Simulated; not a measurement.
Si2H4F3: molecular dynamics (part 1 of 4)

- system: Si2H4F3, multiplicity 2
- method: UHF/def2-SVP

It belongs to a series of runs on one base structure; here: dynamics from the highest image of the converged band. Figures and captions count atoms from 1; the log counts them from 0 in places.

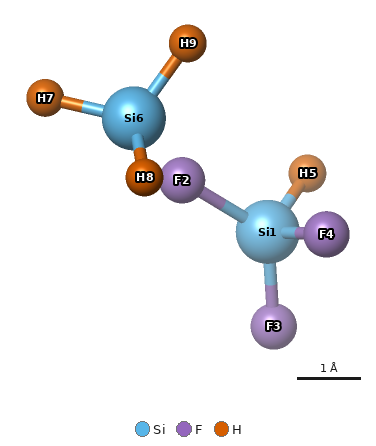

The input geometry (ball-and-stick view, seen at a tilt; atoms are numbered from 1 in the order of the input). Bond lengths as drawn: F–Si 1.61 to 1.82 Å and H–Si 1.47 Å.

### Input file
```yaml
crystal:
  periodic: [false, false, false]
  atoms:
    - { symbol: Si, position_ang: [0.234821, -0.215029, 0.069387] }
    - { symbol: F, position_ang: [0.090193, -0.539879, 1.850811] }
    - { symbol: F, position_ang: [1.455586, -0.525061, -0.927961] }
    - { symbol: F, position_ang: [0.339295, 1.372795, 0.282784] }
    - { symbol: H, position_ang: [-1.042821, -0.473582, -0.607046] }
    - { symbol: Si, position_ang: [-0.208101, 0.019661, 3.730249] }
    - { symbol: H, position_ang: [-0.179403, -1.164113, 4.603624] }
    - { symbol: H, position_ang: [0.896089, 0.95454, 3.983133] }
    - { symbol: H, position_ang: [-1.522857, 0.676665, 3.692018] }
magnetization:
  spin_polarized: true
  initial_magnetization: 1
basis:
  gaussian: { orbitals: def2-SVP }
hamiltonian:
  xc: hf
md:
  timestep: 0.5
  n_steps: 200
  ensemble: nve
  temperature: 300.0
  initial_velocities: maxwell_boltzmann
  seed: 10546
```

Machine: 2 threads of Intel Xeon @ 2.50GHz (Skylake/Cascade Lake), 12 GiB of memory available, shared host.

Run as:
```bash
dft run input.yaml --threads 2 --pin off --max-ram 3072MiB --backend cpu --events-out ev --progress --plain --runs-dir out
```

### Log
```
Engine: dft, x86_64-unknown-linux-gnu
Functional definition: HF
  exchange = exact_x
  correlation = 0
969 factors; integrals over basis functions are off by at most 4.6e-4 eV
mean field evaluation 1: about -23891.8234 eV, gradient 2.6e1 eV
mean field evaluation 2: about -23891.8434 eV, gradient 2.6e1 eV
mean field evaluation 4: about -23894.7943 eV, gradient 2.1e0 eV
mean field evaluation 8: about -23894.8627 eV, gradient 2.8e-1 eV
mean field evaluation 16: about -23888.6121 eV, gradient 2.6e1 eV
mean field evaluation 32: about -23894.4304 eV, gradient 2.4e0 eV
mean field -23894.86622233 eV, -878.1201371486 hartree, gradient 2.1e-5 eV, S^2 0.766475; 0 other end points of the search recorded, 0 dependent functions left out
the calculation of the forces begins
reference -23894.86622233 eV, -878.1201371486 hartree; 30, 29 occupied and 68, 69 virtual orbitals, 969 factors
md step     0: t =     0.00 fs  T =   300.0 K  F+E_penalty+E_count = -23894.86622233 eV  E_kin = 0.271446 eV  conserved = -23894.59477633 eV  (105 SCF iters)
these checks for a lower state are left out or cut short: starts, cluster_reference, orbital_swaps, neighbouring_geometries, increment
969 factors; integrals over basis functions are off by at most 4.6e-4 eV
mean field -23894.86604289 eV, -878.1201305544 hartree, gradient 2.4e-5 eV, S^2 0.766576; 0 other end points of the search recorded, 0 dependent functions left out
the calculation of the forces begins
reference -23894.86604289 eV, -878.1201305544 hartree; 30, 29 occupied and 68, 69 virtual orbitals, 969 factors
md step     1: t =     0.50 fs  T =   299.8 K  F+E_penalty+E_count = -23894.86604289 eV  E_kin = 0.271306 eV  conserved = -23894.59473666 eV  (49 SCF iters)
[... from here on the SCF iterations and repeated set-up lines of each step are left out, up to the last step ...]
md step     2: t =     1.00 fs  T =   300.8 K  F+E_penalty+E_count = -23894.86680004 eV  E_kin = 0.272163 eV  conserved = -23894.59463740 eV  (48 SCF iters)
md step     3: t =     1.50 fs  T =   305.0 K  F+E_penalty+E_count = -23894.87047178 eV  E_kin = 0.275992 eV  conserved = -23894.59447988 eV  (59 SCF iters)
md step     4: t =     2.00 fs  T =   315.8 K  F+E_penalty+E_count = -23894.88006965 eV  E_kin = 0.285778 eV  conserved = -23894.59429176 eV  (57 SCF iters)
md step     5: t =     2.50 fs  T =   337.0 K  F+E_penalty+E_count = -23894.89908146 eV  E_kin = 0.304957 eV  conserved = -23894.59412408 eV  (48 SCF iters)
md step     6: t =     3.00 fs  T =   372.0 K  F+E_penalty+E_count = -23894.93063058 eV  E_kin = 0.336600 eV  conserved = -23894.59403061 eV  (46 SCF iters)
md step     7: t =     3.50 fs  T =   422.8 K  F+E_penalty+E_count = -23894.97663151 eV  E_kin = 0.382584 eV  conserved = -23894.59404732 eV  (47 SCF iters)
md step     8: t =     4.00 fs  T =   489.7 K  F+E_penalty+E_count = -23895.03723709 eV  E_kin = 0.443058 eV  conserved = -23894.59417863 eV  (46 SCF iters)
md step     9: t =     4.50 fs  T =   570.7 K  F+E_penalty+E_count = -23895.11076718 eV  E_kin = 0.516369 eV  conserved = -23894.59439788 eV  (46 SCF iters)
md step    10: t =     5.00 fs  T =   662.5 K  F+E_penalty+E_count = -23895.19412116 eV  E_kin = 0.599464 eV  conserved = -23894.59465757 eV  (45 SCF iters)
md step    11: t =     5.50 fs  T =   761.0 K  F+E_penalty+E_count = -23895.28350953 eV  E_kin = 0.688602 eV  conserved = -23894.59490711 eV  (43 SCF iters)
md step    12: t =     6.00 fs  T =   862.2 K  F+E_penalty+E_count = -23895.37524629 eV  E_kin = 0.780139 eV  conserved = -23894.59510731 eV  (41 SCF iters)
md step    13: t =     6.50 fs  T =   962.8 K  F+E_penalty+E_count = -23895.46637394 eV  E_kin = 0.871135 eV  conserved = -23894.59523854 eV  (42 SCF iters)
md step    14: t =     7.00 fs  T =  1060.6 K  F+E_penalty+E_count = -23895.55499306 eV  E_kin = 0.959692 eV  conserved = -23894.59530073 eV  (42 SCF iters)
md step    15: t =     7.50 fs  T =  1154.9 K  F+E_penalty+E_count = -23895.64028734 eV  E_kin = 1.044979 eV  conserved = -23894.59530844 eV  (41 SCF iters)
md step    16: t =     8.00 fs  T =  1245.6 K  F+E_penalty+E_count = -23895.72231577 eV  E_kin = 1.127031 eV  conserved = -23894.59528440 eV  (40 SCF iters)
md step    17: t =     8.50 fs  T =  1333.3 K  F+E_penalty+E_count = -23895.80167270 eV  E_kin = 1.206421 eV  conserved = -23894.59525202 eV  (41 SCF iters)
md step    18: t =     9.00 fs  T =  1418.9 K  F+E_penalty+E_count = -23895.87911477 eV  E_kin = 1.283883 eV  conserved = -23894.59523217 eV  (40 SCF iters)
md step    19: t =     9.50 fs  T =  1503.0 K  F+E_penalty+E_count = -23895.95522051 eV  E_kin = 1.359979 eV  conserved = -23894.59524170 eV  (42 SCF iters)
md step    20: t =    10.00 fs  T =  1585.8 K  F+E_penalty+E_count = -23896.03012314 eV  E_kin = 1.434832 eV  conserved = -23894.59529127 eV  (42 SCF iters)
md step    21: t =    10.50 fs  T =  1666.6 K  F+E_penalty+E_count = -23896.10333858 eV  E_kin = 1.507955 eV  conserved = -23894.59538377 eV  (41 SCF iters)
md step    22: t =    11.00 fs  T =  1744.2 K  F+E_penalty+E_count = -23896.17370274 eV  E_kin = 1.578186 eV  conserved = -23894.59551646 eV  (27 SCF iters)
md step    23: t =    11.50 fs  T =  1816.6 K  F+E_penalty+E_count = -23896.23941403 eV  E_kin = 1.643734 eV  conserved = -23894.59568009 eV  (27 SCF iters)
md step    24: t =    12.00 fs  T =  1881.4 K  F+E_penalty+E_count = -23896.29818428 eV  E_kin = 1.702326 eV  conserved = -23894.59585812 eV  (27 SCF iters)
md step    25: t =    12.50 fs  T =  1935.7 K  F+E_penalty+E_count = -23896.34749626 eV  E_kin = 1.751467 eV  conserved = -23894.59602902 eV  (27 SCF iters)
md step    26: t =    13.00 fs  T =  1977.0 K  F+E_penalty+E_count = -23896.38495047 eV  E_kin = 1.788785 eV  conserved = -23894.59616594 eV  (27 SCF iters)
md step    27: t =    13.50 fs  T =  2003.1 K  F+E_penalty+E_count = -23896.40868441 eV  E_kin = 1.812444 eV  conserved = -23894.59624077 eV  (27 SCF iters)
md step    28: t =    14.00 fs  T =  2013.2 K  F+E_penalty+E_count = -23896.41781692 eV  E_kin = 1.821589 eV  conserved = -23894.59622747 eV  (27 SCF iters)
md step    29: t =    14.50 fs  T =  2007.9 K  F+E_penalty+E_count = -23896.41285445 eV  E_kin = 1.816748 eV  conserved = -23894.59610681 eV  (27 SCF iters)
md step    30: t =    15.00 fs  T =  1989.5 K  F+E_penalty+E_count = -23896.39597295 eV  E_kin = 1.800098 eV  conserved = -23894.59587447 eV  (27 SCF iters)
md step    31: t =    15.50 fs  T =  1962.3 K  F+E_penalty+E_count = -23896.37106883 eV  E_kin = 1.775523 eV  conserved = -23894.59554560 eV  (26 SCF iters)
md step    32: t =    16.00 fs  T =  1932.2 K  F+E_penalty+E_count = -23896.34349671 eV  E_kin = 1.748338 eV  conserved = -23894.59515900 eV  (27 SCF iters)
md step    33: t =    16.50 fs  T =  1906.1 K  F+E_penalty+E_count = -23896.31945570 eV  E_kin = 1.724683 eV  conserved = -23894.59477249 eV  (27 SCF iters)
md step    34: t =    17.00 fs  T =  1890.6 K  F+E_penalty+E_count = -23896.30509033 eV  E_kin = 1.710639 eV  conserved = -23894.59445169 eV  (27 SCF iters)
md step    35: t =    17.50 fs  T =  1891.2 K  F+E_penalty+E_count = -23896.30547862 eV  E_kin = 1.711225 eV  conserved = -23894.59425391 eV  (27 SCF iters)
md step    36: t =    18.00 fs  T =  1911.5 K  F+E_penalty+E_count = -23896.32375558 eV  E_kin = 1.729544 eV  conserved = -23894.59421198 eV  (27 SCF iters)
md step    37: t =    18.50 fs  T =  1952.1 K  F+E_penalty+E_count = -23896.36061353 eV  E_kin = 1.766289 eV  conserved = -23894.59432467 eV  (27 SCF iters)
md step    38: t =    19.00 fs  T =  2011.2 K  F+E_penalty+E_count = -23896.41431772 eV  E_kin = 1.819758 eV  conserved = -23894.59455942 eV  (25 SCF iters)
md step    39: t =    19.50 fs  T =  2084.8 K  F+E_penalty+E_count = -23896.48120760 eV  E_kin = 1.886345 eV  conserved = -23894.59486302 eV  (26 SCF iters)
md step    40: t =    20.00 fs  T =  2167.7 K  F+E_penalty+E_count = -23896.55651428 eV  E_kin = 1.961337 eV  conserved = -23894.59517745 eV  (26 SCF iters)
md step    41: t =    20.50 fs  T =  2254.4 K  F+E_penalty+E_count = -23896.63525393 eV  E_kin = 2.039799 eV  conserved = -23894.59545464 eV  (26 SCF iters)
md step    42: t =    21.00 fs  T =  2340.0 K  F+E_penalty+E_count = -23896.71298095 eV  E_kin = 2.117317 eV  conserved = -23894.59566366 eV  (27 SCF iters)
md step    43: t =    21.50 fs  T =  2420.9 K  F+E_penalty+E_count = -23896.78627792 eV  E_kin = 2.190485 eV  conserved = -23894.59579287 eV  (27 SCF iters)
md step    44: t =    22.00 fs  T =  2494.5 K  F+E_penalty+E_count = -23896.85295271 eV  E_kin = 2.257106 eV  conserved = -23894.59584713 eV  (27 SCF iters)
md step    45: t =    22.50 fs  T =  2559.8 K  F+E_penalty+E_count = -23896.91198415 eV  E_kin = 2.316145 eV  conserved = -23894.59583913 eV  (27 SCF iters)
md step    46: t =    23.00 fs  T =  2616.6 K  F+E_penalty+E_count = -23896.96330684 eV  E_kin = 2.367516 eV  conserved = -23894.59579038 eV  (27 SCF iters)
md step    47: t =    23.50 fs  T =  2665.5 K  F+E_penalty+E_count = -23897.00749471 eV  E_kin = 2.411773 eV  conserved = -23894.59572165 eV  (27 SCF iters)
md step    48: t =    24.00 fs  T =  2707.5 K  F+E_penalty+E_count = -23897.04542947 eV  E_kin = 2.449776 eV  conserved = -23894.59565313 eV  (27 SCF iters)
md step    49: t =    24.50 fs  T =  2743.5 K  F+E_penalty+E_count = -23897.07798798 eV  E_kin = 2.482387 eV  conserved = -23894.59560068 eV  (27 SCF iters)
md step    50: t =    25.00 fs  T =  2774.3 K  F+E_penalty+E_count = -23897.10578873 eV  E_kin = 2.510213 eV  conserved = -23894.59557601 eV  (27 SCF iters)
md step    51: t =    25.50 fs  T =  2799.9 K  F+E_penalty+E_count = -23897.12901132 eV  E_kin = 2.533427 eV  conserved = -23894.59558468 eV  (27 SCF iters)
md step    52: t =    26.00 fs  T =  2820.1 K  F+E_penalty+E_count = -23897.14730678 eV  E_kin = 2.551680 eV  conserved = -23894.59562684 eV  (40 SCF iters)
md step    53: t =    26.50 fs  T =  2833.8 K  F+E_penalty+E_count = -23897.15980119 eV  E_kin = 2.564105 eV  conserved = -23894.59569643 eV  (40 SCF iters)
md step    54: t =    27.00 fs  T =  2839.7 K  F+E_penalty+E_count = -23897.16519559 eV  E_kin = 2.569414 eV  conserved = -23894.59578133 eV  (39 SCF iters)
md step    55: t =    27.50 fs  T =  2836.0 K  F+E_penalty+E_count = -23897.16195671 eV  E_kin = 2.566091 eV  conserved = -23894.59586587 eV  (39 SCF iters)
md step    56: t =    28.00 fs  T =  2821.2 K  F+E_penalty+E_count = -23897.14857706 eV  E_kin = 2.552647 eV  conserved = -23894.59592978 eV  (38 SCF iters)
md step    57: t =    28.50 fs  T =  2793.9 K  F+E_penalty+E_count = -23897.12388535 eV  E_kin = 2.527932 eV  conserved = -23894.59595382 eV  (38 SCF iters)
md step    58: t =    29.00 fs  T =  2753.5 K  F+E_penalty+E_count = -23897.08738955 eV  E_kin = 2.491431 eV  conserved = -23894.59595890 eV  (41 SCF iters)
md step    59: t =    29.50 fs  T =  2700.5 K  F+E_penalty+E_count = -23897.03940964 eV  E_kin = 2.443509 eV  conserved = -23894.59590079 eV  (38 SCF iters)
md step    60: t =    30.00 fs  T =  2636.4 K  F+E_penalty+E_count = -23896.98125900 eV  E_kin = 2.385512 eV  conserved = -23894.59574737 eV  (38 SCF iters)
md step    61: t =    30.50 fs  T =  2563.7 K  F+E_penalty+E_count = -23896.91524080 eV  E_kin = 2.319686 eV  conserved = -23894.59555508 eV  (38 SCF iters)
md step    62: t =    31.00 fs  T =  2485.4 K  F+E_penalty+E_count = -23896.84423756 eV  E_kin = 2.248883 eV  conserved = -23894.59535478 eV  (37 SCF iters)
md step    63: t =    31.50 fs  T =  2405.0 K  F+E_penalty+E_count = -23896.77126577 eV  E_kin = 2.176082 eV  conserved = -23894.59518344 eV  (38 SCF iters)
md step    64: t =    32.00 fs  T =  2325.2 K  F+E_penalty+E_count = -23896.69892061 eV  E_kin = 2.103849 eV  conserved = -23894.59507187 eV  (39 SCF iters)
md step    65: t =    32.50 fs  T =  2247.8 K  F+E_penalty+E_count = -23896.62891282 eV  E_kin = 2.033878 eV  conserved = -23894.59503526 eV  (39 SCF iters)
md step    66: t =    33.00 fs  T =  2173.7 K  F+E_penalty+E_count = -23896.56184634 eV  E_kin = 1.966780 eV  conserved = -23894.59506682 eV  (38 SCF iters)
md step    67: t =    33.50 fs  T =  2102.3 K  F+E_penalty+E_count = -23896.49731947 eV  E_kin = 1.902179 eV  conserved = -23894.59514080 eV  (39 SCF iters)
md step    68: t =    34.00 fs  T =  2032.5 K  F+E_penalty+E_count = -23896.43431145 eV  E_kin = 1.839090 eV  conserved = -23894.59522138 eV  (38 SCF iters)
md step    69: t =    34.50 fs  T =  1963.3 K  F+E_penalty+E_count = -23896.37172037 eV  E_kin = 1.776447 eV  conserved = -23894.59527379 eV  (38 SCF iters)
md step    70: t =    35.00 fs  T =  1893.9 K  F+E_penalty+E_count = -23896.30888146 eV  E_kin = 1.713606 eV  conserved = -23894.59527520 eV  (39 SCF iters)
md step    71: t =    35.50 fs  T =  1824.3 K  F+E_penalty+E_count = -23896.24596010 eV  E_kin = 1.650701 eV  conserved = -23894.59525913 eV  (39 SCF iters)
md step    72: t =    36.00 fs  T =  1755.9 K  F+E_penalty+E_count = -23896.18390760 eV  E_kin = 1.588759 eV  conserved = -23894.59514907 eV  (39 SCF iters)
md step    73: t =    36.50 fs  T =  1690.5 K  F+E_penalty+E_count = -23896.12461371 eV  E_kin = 1.529610 eV  conserved = -23894.59500340 eV  (40 SCF iters)
md step    74: t =    37.00 fs  T =  1630.9 K  F+E_penalty+E_count = -23896.07048639 eV  E_kin = 1.475645 eV  conserved = -23894.59484147 eV  (39 SCF iters)
md step    75: t =    37.50 fs  T =  1579.9 K  F+E_penalty+E_count = -23896.02416892 eV  E_kin = 1.429484 eV  conserved = -23894.59468527 eV  (39 SCF iters)
md step    76: t =    38.00 fs  T =  1540.2 K  F+E_penalty+E_count = -23895.98823152 eV  E_kin = 1.393648 eV  conserved = -23894.59458339 eV  (40 SCF iters)
md step    77: t =    38.50 fs  T =  1514.4 K  F+E_penalty+E_count = -23895.96475557 eV  E_kin = 1.370266 eV  conserved = -23894.59448988 eV  (40 SCF iters)
md step    78: t =    39.00 fs  T =  1504.0 K  F+E_penalty+E_count = -23895.95528395 eV  E_kin = 1.360840 eV  conserved = -23894.59444419 eV  (42 SCF iters)
md step    79: t =    39.50 fs  T =  1509.8 K  F+E_penalty+E_count = -23895.96054643 eV  E_kin = 1.366094 eV  conserved = -23894.59445196 eV  (40 SCF iters)
md step    80: t =    40.00 fs  T =  1531.7 K  F+E_penalty+E_count = -23895.98040708 eV  E_kin = 1.385894 eV  conserved = -23894.59451349 eV  (43 SCF iters)
md step    81: t =    40.50 fs  T =  1568.5 K  F+E_penalty+E_count = -23896.01385850 eV  E_kin = 1.419233 eV  conserved = -23894.59462504 eV  (39 SCF iters)
md step    82: t =    41.00 fs  T =  1618.3 K  F+E_penalty+E_count = -23896.05908642 eV  E_kin = 1.464308 eV  conserved = -23894.59477856 eV  (38 SCF iters)
md step    83: t =    41.50 fs  T =  1678.4 K  F+E_penalty+E_count = -23896.11360655 eV  E_kin = 1.518645 eV  conserved = -23894.59496185 eV  (38 SCF iters)
md step    84: t =    42.00 fs  T =  1745.4 K  F+E_penalty+E_count = -23896.17447030 eV  E_kin = 1.579313 eV  conserved = -23894.59515707 eV  (38 SCF iters)
md step    85: t =    42.50 fs  T =  1816.0 K  F+E_penalty+E_count = -23896.23851283 eV  E_kin = 1.643198 eV  conserved = -23894.59531479 eV  (38 SCF iters)
md step    86: t =    43.00 fs  T =  1886.9 K  F+E_penalty+E_count = -23896.30279735 eV  E_kin = 1.707323 eV  conserved = -23894.59547400 eV  (38 SCF iters)
md step    87: t =    43.50 fs  T =  1955.3 K  F+E_penalty+E_count = -23896.36478055 eV  E_kin = 1.769196 eV  conserved = -23894.59558495 eV  (38 SCF iters)
md step    88: t =    44.00 fs  T =  2019.3 K  F+E_penalty+E_count = -23896.42274208 eV  E_kin = 1.827107 eV  conserved = -23894.59563466 eV  (38 SCF iters)
md step    89: t =    44.50 fs  T =  2078.1 K  F+E_penalty+E_count = -23896.47594502 eV  E_kin = 1.880322 eV  conserved = -23894.59562348 eV  (39 SCF iters)
md step    90: t =    45.00 fs  T =  2132.0 K  F+E_penalty+E_count = -23896.52462316 eV  E_kin = 1.929054 eV  conserved = -23894.59556891 eV  (38 SCF iters)
md step    91: t =    45.50 fs  T =  2181.9 K  F+E_penalty+E_count = -23896.56971095 eV  E_kin = 1.974208 eV  conserved = -23894.59550273 eV  (37 SCF iters)
md step    92: t =    46.00 fs  T =  2229.0 K  F+E_penalty+E_count = -23896.61234382 eV  E_kin = 2.016878 eV  conserved = -23894.59546543 eV  (39 SCF iters)
md step    93: t =    46.50 fs  T =  2274.2 K  F+E_penalty+E_count = -23896.65324132 eV  E_kin = 2.057750 eV  conserved = -23894.59549173 eV  (39 SCF iters)
md step    94: t =    47.00 fs  T =  2317.1 K  F+E_penalty+E_count = -23896.69217450 eV  E_kin = 2.096577 eV  conserved = -23894.59559764 eV  (37 SCF iters)
md step    95: t =    47.50 fs  T =  2356.2 K  F+E_penalty+E_count = -23896.72771479 eV  E_kin = 2.131942 eV  conserved = -23894.59577236 eV  (37 SCF iters)
md step    96: t =    48.00 fs  T =  2388.8 K  F+E_penalty+E_count = -23896.75738186 eV  E_kin = 2.161399 eV  conserved = -23894.59598305 eV  (38 SCF iters)
md step    97: t =    48.50 fs  T =  2411.5 K  F+E_penalty+E_count = -23896.77814799 eV  E_kin = 2.181966 eV  conserved = -23894.59618204 eV  (38 SCF iters)
md step    98: t =    49.00 fs  T =  2421.3 K  F+E_penalty+E_count = -23896.78714781 eV  E_kin = 2.190823 eV  conserved = -23894.59632482 eV  (39 SCF iters)
md step    99: t =    49.50 fs  T =  2415.9 K  F+E_penalty+E_count = -23896.78236171 eV  E_kin = 2.185982 eV  conserved = -23894.59637951 eV  (39 SCF iters)
md step   100: t =    50.00 fs  T =  2394.7 K  F+E_penalty+E_count = -23896.76310318 eV  E_kin = 2.166768 eV  conserved = -23894.59633481 eV  (39 SCF iters)
md step   101: t =    50.50 fs  T =  2358.5 K  F+E_penalty+E_count = -23896.73018309 eV  E_kin = 2.134018 eV  conserved = -23894.59616488 eV  (40 SCF iters)
md step   102: t =    51.00 fs  T =  2309.9 K  F+E_penalty+E_count = -23896.68595821 eV  E_kin = 2.090008 eV  conserved = -23894.59595045 eV  (39 SCF iters)
md step   103: t =    51.50 fs  T =  2252.6 K  F+E_penalty+E_count = -23896.63386417 eV  E_kin = 2.038179 eV  conserved = -23894.59568553 eV  (41 SCF iters)
md step   104: t =    52.00 fs  T =  2191.3 K  F+E_penalty+E_count = -23896.57814704 eV  E_kin = 1.982750 eV  conserved = -23894.59539729 eV  (38 SCF iters)
md step   105: t =    52.50 fs  T =  2131.1 K  F+E_penalty+E_count = -23896.52340004 eV  E_kin = 1.928287 eV  conserved = -23894.59511306 eV  (39 SCF iters)
md step   106: t =    53.00 fs  T =  2077.0 K  F+E_penalty+E_count = -23896.47413916 eV  E_kin = 1.879282 eV  conserved = -23894.59485713 eV  (39 SCF iters)
```
